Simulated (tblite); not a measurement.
# Geometry relaxation of C4H9FSi

C4H9FSi, SMILES C[C@@H]1C[SiH2][C@H]1F, computed with GFN2-xTB geometry optimisation, gas phase (tblite 0.8.0).

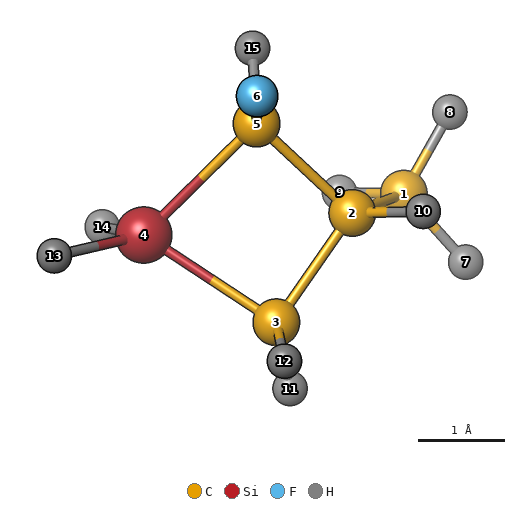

The starting structure (ball-and-stick view, seen at a tilt; atoms are numbered from 1 in the order of the input).

Results in brief

- outcome: converged
- total energy: −533.0813 eV
- hardware: 1 CPU thread, shared host
- peak memory: 0.18 GiB

The input
```
{"job": {"xc": "GFN2-xTB", "basis": "xTB", "kind": "relax"}, "charge": 0, "multiplicity": 1}
C     -1.133100    -1.250500    -0.561300
C     -0.750100     0.146500    -0.065700
C      0.341200     0.897900    -0.900600
Si     1.653700     0.427800     0.338700
C      0.035300     0.182400     1.317300
F     -0.268300     1.234000     2.107100
H     -1.624500    -1.170600    -1.543800
H     -1.845300    -1.710500     0.134100
H     -0.272500    -1.915400    -0.657700
H     -1.679100     0.727600     0.012100
H      0.480600     0.525100    -1.921200
H      0.169200     1.980600    -0.944400
H      2.530600     1.537200     0.793200
H      2.349300    -0.853400     0.003700
H      0.008700    -0.750700     1.866500
```

The first line tells a small driver script what to run in tblite; the rest is the geometry in Å.

Launch command:
```bash
OMP_NUM_THREADS=1 python <driver script> task.json out
```

What the program printed
```
step      E/eV     max force
  0    -532.78084    2.122
  1    -532.88796    0.684
  2    -532.92904    0.611
  3    -532.95915    0.526
  4    -532.98589    0.444
  5    -533.00192    0.239
  6    -533.01224    0.290
  7    -533.02109    0.278
  8    -533.02654    0.195
  9    -533.02947    0.144
 10    -533.03175    0.107
 11    -533.03421    0.183
 12    -533.03674    0.173
 13    -533.03863    0.092
 14    -533.03991    0.079
 15    -533.04117    0.112
 16    -533.04239    0.117
 17    -533.04314    0.066
 18    -533.04355    0.048
 19    -533.04391    0.065
 20    -533.04432    0.082
 21    -533.04468    0.055
 22    -533.04491    0.040
 23    -533.04510    0.039
 24    -533.04536    0.075
 25    -533.04573    0.093
 26    -533.04612    0.070
 27    -533.04640    0.030
 28    -533.04660    0.034
 29    -533.04680    0.049
 30    -533.04701    0.050
 31    -533.04723    0.034
 32    -533.04746    0.041
 33    -533.04779    0.061
 34    -533.04837    0.101
 35    -533.04924    0.118
 36    -533.05025    0.086
 37    -533.05109    0.061
 38    -533.05179    0.064
 39    -533.05258    0.093
 40    -533.05368    0.099
 41    -533.05509    0.090
 42    -533.05655    0.101
 43    -533.05766    0.078
 44    -533.05835    0.069
 45    -533.05875    0.057
 46    -533.05895    0.081
 47    -533.05945    0.059
 48    -533.05996    0.051
 49    -533.06098    0.066
 50    -533.06229    0.101
 51    -533.06349    0.140
 52    -533.06625    0.151
 53    -533.06872    0.162
 54    -533.06966    0.249
 55    -533.07064    0.218
 56    -533.07387    0.077
 57    -533.07487    0.079
 58    -533.07606    0.133
 59    -533.07686    0.057
 60    -533.07740    0.048
 61    -533.07840    0.062
 62    -533.07877    0.059
 63    -533.07905    0.046
 64    -533.07937    0.040
 65    -533.07954    0.037
 66    -533.07972    0.037
 67    -533.07989    0.038
 68    -533.08011    0.042
 69    -533.08033    0.029
 70    -533.08048    0.026
 71    -533.08058    0.026
 72    -533.08066    0.028
 73    -533.08075    0.023
 74    -533.08083    0.019
 75    -533.08087    0.014
 76    -533.08090    0.010
 77    -533.08092    0.011
 78    -533.08094    0.012
 79    -533.08097    0.012
 80    -533.08099    0.012
 81    -533.08100    0.011
 82    -533.08102    0.009
 83    -533.08103    0.009
 84    -533.08105    0.009
 85    -533.08106    0.010
 86    -533.08108    0.016
 87    -533.08111    0.018
 88    -533.08115    0.015
 89    -533.08118    0.012
 90    -533.08120    0.012
 91    -533.08122    0.015
 92    -533.08124    0.017
 93    -533.08126    0.012
 94    -533.08127    0.005
 95    -533.08127    0.005
 96    -533.08127    0.006
 97    -533.08128    0.007
 98    -533.08128    0.006
 99    -533.08129    0.004
100    -533.08129    0.004
101    -533.08129    0.004
102    -533.08129    0.004
103    -533.08129    0.002
```

Trajectory as extended XYZ (Å, eV, eV/Å), 12 frames, from step=0 to step=103
```
15
Properties=species:S:1:pos:R:3:forces:R:3 step=0 energy=-532.78084
C    -1.1331   -1.2505   -0.5613    0.0150   0.2190   0.0240
C    -0.7501    0.1465   -0.0657    0.0620   0.6990   0.6160
C     0.3412    0.8979   -0.9006   -0.5710  -0.3370  -0.7280
Si    1.6537    0.4278    0.3387    1.5800   0.1860   0.2540
C     0.0353    0.1824    1.3173    0.3640  -1.2610  -1.6680
F    -0.2683    1.2340    2.1071   -0.5530   0.4090   0.4830
H    -1.6245   -1.1706   -1.5438    0.2280  -0.0080   0.3620
H    -1.8453   -1.7105    0.1341    0.1840   0.1240  -0.1480
H    -0.2725   -1.9154   -0.6577   -0.0310   0.1910   0.0300
H    -1.6791    0.7276    0.0121    0.1520   0.0110   0.0250
H     0.4806    0.5251   -1.9212   -0.3020   0.1540   0.1330
H     0.1692    1.9806   -0.9444   -0.1550  -0.3760  -0.0360
H     2.5306    1.5372    0.7932   -0.1760  -0.4490  -0.0770
H     2.3493   -0.8534    0.0037   -0.2060   0.4920   0.2260
H     0.0087   -0.7507    1.8665   -0.5900  -0.0530   0.5030
15
Properties=species:S:1:pos:R:3:forces:R:3 step=9 energy=-533.02947
C    -1.1195   -1.2210   -0.5500    0.0260   0.0720   0.0240
C    -0.7340    0.1628   -0.0535   -0.0310   0.0680   0.0070
C     0.3274    0.8658   -0.9353    0.0000  -0.0100   0.0560
Si    1.7055    0.4485    0.3209    0.0300  -0.0540  -0.0060
C     0.0554    0.1133    1.2705    0.0020   0.0340  -0.0340
F    -0.3040    1.1888    2.0751    0.0230  -0.0170   0.0360
H    -1.5976   -1.1435   -1.5258    0.0310  -0.0510   0.0370
H    -1.8210   -1.6836    0.1439    0.0430  -0.0200  -0.0570
H    -0.2387   -1.8559   -0.6365   -0.0360   0.0240  -0.0100
H    -1.6381    0.7645    0.0581   -0.0610   0.0330   0.0190
H     0.3862    0.5047   -1.9606   -0.0270  -0.0360   0.0730
H     0.1293    1.9371   -0.9717    0.0100  -0.0250  -0.0760
H     2.5695    1.5187    0.8186   -0.0830  -0.1150  -0.0220
H     2.3888   -0.8178    0.0370    0.0600   0.0880   0.0320
H    -0.1135   -0.7744    1.8874    0.0130   0.0070  -0.0800
15
Properties=species:S:1:pos:R:3:forces:R:3 step=18 energy=-533.04355
C    -1.1170   -1.2029   -0.5454   -0.0080   0.0140  -0.0020
C    -0.7544    0.1873   -0.0474    0.0230  -0.0060  -0.0030
C     0.3138    0.8637   -0.9387    0.0390  -0.0200   0.0090
Si    1.6979    0.4328    0.3109   -0.0170   0.0020   0.0270
C     0.0472    0.1142    1.2662    0.0070  -0.0040   0.0140
F    -0.2863    1.1727    2.1022    0.0240  -0.0130   0.0060
H    -1.5870   -1.1456   -1.5251   -0.0160   0.0100   0.0030
H    -1.8090   -1.6889    0.1399    0.0000   0.0050  -0.0050
H    -0.2233   -1.8199   -0.6297   -0.0070   0.0310   0.0150
H    -1.6600    0.7892    0.0700    0.0220  -0.0170  -0.0130
H     0.3620    0.4625   -1.9486   -0.0090   0.0050   0.0030
H     0.1392    1.9368   -1.0155    0.0070  -0.0380  -0.0280
H     2.5529    1.4931    0.8304   -0.0390   0.0100  -0.0030
H     2.4462   -0.7997    0.0496   -0.0320   0.0330  -0.0100
H    -0.1267   -0.7871    1.8593    0.0070  -0.0120  -0.0120
15
Properties=species:S:1:pos:R:3:forces:R:3 step=28 energy=-533.04660
C    -1.1209   -1.1937   -0.5426   -0.0240   0.0030  -0.0060
C    -0.7516    0.1933   -0.0440    0.0140  -0.0060  -0.0070
C     0.3205    0.8515   -0.9429    0.0200   0.0120  -0.0010
Si    1.6975    0.4365    0.3168   -0.0220   0.0070  -0.0080
C     0.0502    0.1056    1.2687    0.0120   0.0030   0.0040
F    -0.2719    1.1530    2.1230   -0.0130  -0.0300  -0.0090
H    -1.5942   -1.1326   -1.5199   -0.0120   0.0030  -0.0200
H    -1.8117   -1.6820    0.1412   -0.0060  -0.0040   0.0190
H    -0.2249   -1.8071   -0.6301   -0.0270   0.0060   0.0060
H    -1.6499    0.8056    0.0700    0.0070  -0.0230   0.0090
H     0.3658    0.4301   -1.9449    0.0110  -0.0020   0.0130
H     0.1500    1.9219   -1.0460   -0.0040   0.0020  -0.0120
H     2.5149    1.5205    0.8438    0.0070  -0.0010   0.0030
H     2.4470   -0.7884    0.0393    0.0270   0.0100   0.0100
H    -0.1253   -0.8064    1.8455    0.0100   0.0190   0.0010
15
Properties=species:S:1:pos:R:3:forces:R:3 step=37 energy=-533.05109
C    -1.1595   -1.1775   -0.5456   -0.0220  -0.0380   0.0130
C    -0.7360    0.1911   -0.0442   -0.0070  -0.0070  -0.0330
C     0.3395    0.8343   -0.9542    0.0350  -0.0110   0.0100
Si    1.7094    0.4689    0.3290    0.0120   0.0220  -0.0050
C     0.0684    0.0801    1.2666   -0.0110   0.0170  -0.0300
F    -0.2928    1.0914    2.1477    0.0340  -0.0160   0.0250
H    -1.6537   -1.1021   -1.5121    0.0170   0.0210   0.0000
H    -1.8485   -1.6421    0.1551   -0.0480  -0.0310   0.0210
H    -0.2879   -1.8215   -0.6472    0.0060  -0.0060  -0.0300
H    -1.6163    0.8228    0.0964    0.0100   0.0280  -0.0400
H     0.4197    0.3613   -1.9315   -0.0390  -0.0170   0.0260
H     0.1548    1.8937   -1.1281   -0.0050  -0.0270   0.0520
H     2.4692    1.5845    0.8771    0.0210  -0.0070  -0.0070
H     2.5124   -0.7247    0.0509   -0.0050   0.0500   0.0300
H    -0.0830   -0.8523    1.8181    0.0020   0.0230  -0.0330
15
Properties=species:S:1:pos:R:3:forces:R:3 step=46 energy=-533.05895
C    -1.2773   -1.1361   -0.5433    0.0130  -0.0260   0.0020
C    -0.7000    0.1803   -0.0478   -0.0240   0.0060  -0.0280
C     0.3940    0.7571   -0.9817    0.0350   0.0130  -0.0240
Si    1.7422    0.5808    0.3669   -0.0270  -0.0160  -0.0150
C     0.1188    0.0212    1.2517   -0.0260  -0.0190  -0.0080
F    -0.3119    0.9011    2.2381    0.0120  -0.0520  -0.0420
H    -1.8129   -0.9999   -1.4811    0.0200   0.0560   0.0020
H    -1.9706   -1.5530    0.1838   -0.0260   0.0250   0.0370
H    -0.4816   -1.8601   -0.7066    0.0450  -0.0020  -0.0010
H    -1.5103    0.8952    0.1101   -0.0070   0.0080   0.0210
H     0.5337    0.1542   -1.8795   -0.0100   0.0390   0.0470
H     0.1721    1.7726   -1.3094    0.0180  -0.0560   0.0320
H     2.3562    1.7662    0.9586   -0.0430  -0.0220  -0.0650
H     2.7022   -0.4970    0.1202   -0.0100   0.0160   0.0420
H     0.0408   -0.9745    1.6982    0.0290   0.0310   0.0010
15
Properties=species:S:1:pos:R:3:forces:R:3 step=56 energy=-533.07387
C    -1.4047   -1.0631   -0.5345   -0.0140   0.0030  -0.0110
C    -0.6518    0.1628   -0.0499    0.0000   0.0210  -0.0070
C     0.4645    0.6462   -1.0079    0.0210   0.0090  -0.0190
Si    1.7580    0.6819    0.4039   -0.0070   0.0300  -0.0710
C     0.1830   -0.0697    1.2262   -0.0140  -0.0120   0.0090
F    -0.3319    0.6117    2.3190    0.0220   0.0080   0.0140
H    -1.9647   -0.8215   -1.4359    0.0010  -0.0500  -0.0140
H    -2.1040   -1.4075    0.2246   -0.0230   0.0170   0.0050
H    -0.7147   -1.8758   -0.7567    0.0120   0.0220  -0.0120
H    -1.3633    0.9710    0.1366    0.0100  -0.0180   0.0560
H     0.6604   -0.0770   -1.7996    0.0100   0.0050   0.0450
H     0.2250    1.5910   -1.4938    0.0350  -0.0320   0.0180
H     2.1130    1.9940    0.9329    0.0090  -0.0030  -0.0090
H     2.9061   -0.2179    0.2787   -0.0490   0.0220   0.0230
H     0.2206   -1.1181    1.5347   -0.0140  -0.0190  -0.0280
15
Properties=species:S:1:pos:R:3:forces:R:3 step=65 energy=-533.07954
C    -1.4603   -1.0218   -0.5318    0.0140   0.0030   0.0150
C    -0.6344    0.1594   -0.0499    0.0000   0.0030  -0.0040
C     0.4938    0.5945   -1.0165    0.0130   0.0150  -0.0010
Si    1.7554    0.7316    0.4152   -0.0170   0.0260  -0.0210
C     0.2133   -0.1135    1.2094   -0.0110  -0.0080   0.0130
F    -0.3158    0.4704    2.3505   -0.0070  -0.0070  -0.0140
H    -2.0268   -0.7559   -1.4228    0.0280   0.0070   0.0040
H    -2.1623   -1.3349    0.2383   -0.0090   0.0050   0.0120
H    -0.8135   -1.8651   -0.7720   -0.0080   0.0200   0.0090
H    -1.2941    1.0036    0.1664    0.0000  -0.0160  -0.0180
H     0.7165   -0.1864   -1.7430    0.0030   0.0120   0.0270
H     0.2632    1.4987   -1.5757   -0.0120  -0.0210  -0.0080
H     1.9964    2.0848    0.9059    0.0020  -0.0200   0.0070
H     2.9699   -0.0779    0.3625   -0.0030  -0.0090  -0.0090
H     0.2944   -1.1793    1.4416    0.0070  -0.0100  -0.0110
15
Properties=species:S:1:pos:R:3:forces:R:3 step=74 energy=-533.08083
C    -1.4720   -1.0103   -0.5273    0.0060   0.0090   0.0040
C    -0.6295    0.1597   -0.0498    0.0020   0.0040  -0.0060
C     0.4995    0.5852   -1.0181    0.0150   0.0020  -0.0070
Si    1.7521    0.7507    0.4179   -0.0170   0.0090  -0.0030
C     0.2213   -0.1234    1.2038   -0.0090  -0.0030   0.0080
F    -0.3161    0.4277    2.3567    0.0010  -0.0080  -0.0090
H    -2.0319   -0.7352   -1.4192    0.0050  -0.0110  -0.0060
H    -2.1787   -1.3091    0.2445   -0.0050   0.0000  -0.0030
H    -0.8375   -1.8630   -0.7655   -0.0090   0.0060   0.0070
H    -1.2792    1.0112    0.1661    0.0040  -0.0030   0.0070
H     0.7411   -0.2164   -1.7154   -0.0100   0.0040   0.0000
H     0.2600    1.4660   -1.6098    0.0070  -0.0100   0.0120
H     1.9721    2.1025    0.9193   -0.0010  -0.0030   0.0000
H     2.9766   -0.0440    0.3646    0.0030  -0.0010  -0.0070
H     0.3180   -1.1937    1.4101    0.0070   0.0060   0.0030
15
Properties=species:S:1:pos:R:3:forces:R:3 step=84 energy=-533.08105
C    -1.4751   -1.0073   -0.5263    0.0020   0.0000  -0.0010
C    -0.6285    0.1597   -0.0498    0.0020   0.0020  -0.0010
C     0.5012    0.5822   -1.0184    0.0060   0.0010  -0.0010
Si    1.7504    0.7546    0.4186    0.0000   0.0040   0.0040
C     0.2224   -0.1256    1.2031    0.0040   0.0000   0.0000
F    -0.3195    0.4162    2.3578    0.0060  -0.0020   0.0000
H    -2.0291   -0.7353   -1.4228    0.0020   0.0010  -0.0020
H    -2.1869   -1.2997    0.2433   -0.0030   0.0010  -0.0030
H    -0.8436   -1.8638   -0.7578   -0.0030  -0.0040   0.0070
H    -1.2740    1.0137    0.1683   -0.0050  -0.0010   0.0020
H     0.7422   -0.2225   -1.7119    0.0020   0.0010  -0.0030
H     0.2636    1.4605   -1.6135   -0.0060   0.0000   0.0020
H     1.9663    2.1059    0.9229   -0.0020   0.0010  -0.0030
H     2.9783   -0.0345    0.3602    0.0030  -0.0020   0.0000
H     0.3279   -1.1959    1.4045   -0.0080  -0.0010  -0.0010
15
Properties=species:S:1:pos:R:3:forces:R:3 step=93 energy=-533.08126
C    -1.4746   -1.0080   -0.5255    0.0020   0.0000  -0.0010
C    -0.6290    0.1597   -0.0489    0.0050  -0.0010   0.0000
C     0.5000    0.5841   -1.0176    0.0050   0.0040  -0.0040
Si    1.7516    0.7535    0.4180   -0.0110   0.0000  -0.0040
C     0.2234   -0.1275    1.2025    0.0050   0.0000   0.0080
F    -0.3154    0.4136    2.3591    0.0030   0.0010  -0.0010
H    -2.0129   -0.7421   -1.4332   -0.0030   0.0000  -0.0030
H    -2.1996   -1.2879    0.2363   -0.0030  -0.0010  -0.0030
H    -0.8449   -1.8708   -0.7377   -0.0010   0.0010   0.0010
H    -1.2759    1.0124    0.1704    0.0020  -0.0010  -0.0010
H     0.7401   -0.2177   -1.7149   -0.0020  -0.0010   0.0020
H     0.2612    1.4646   -1.6090   -0.0030   0.0010  -0.0010
H     1.9650    2.1054    0.9220    0.0000  -0.0020   0.0010
H     2.9812   -0.0328    0.3541   -0.0020  -0.0020   0.0040
H     0.3253   -1.1984    1.4024    0.0040   0.0000   0.0000
15
Properties=species:S:1:pos:R:3:forces:R:3 step=103 energy=-533.08129
C    -1.4749   -1.0077   -0.5257    0.0000   0.0000   0.0000
C    -0.6285    0.1591   -0.0484    0.0010   0.0000   0.0000
C     0.4994    0.5843   -1.0181    0.0010   0.0000   0.0000
Si    1.7512    0.7542    0.4170   -0.0020  -0.0010   0.0010
C     0.2248   -0.1281    1.2026    0.0020   0.0010   0.0000
F    -0.3130    0.4125    2.3597   -0.0010   0.0020   0.0010
H    -2.0092   -0.7426   -1.4361    0.0000   0.0010  -0.0010
H    -2.2040   -1.2846    0.2333    0.0000  -0.0010   0.0000
H    -0.8463   -1.8723   -0.7336    0.0000   0.0000   0.0000
H    -1.2749    1.0120    0.1714   -0.0010   0.0000   0.0020
H     0.7392   -0.2175   -1.7153    0.0000  -0.0020   0.0000
H     0.2590    1.4645   -1.6093   -0.0010   0.0010  -0.0010
H     1.9638    2.1058    0.9219    0.0010   0.0010  -0.0010
H     2.9805   -0.0325    0.3564    0.0000  -0.0010  -0.0010
H     0.3283   -1.1989    1.4023    0.0000  -0.0010  -0.0010
```

Cost: the GFN2-xTB geometry optimisation behind this (15 atoms in its input) needed 0.42 s (wall time) on one thread of Arm Neoverse V2. The machine was shared with other jobs, which can slow a run.
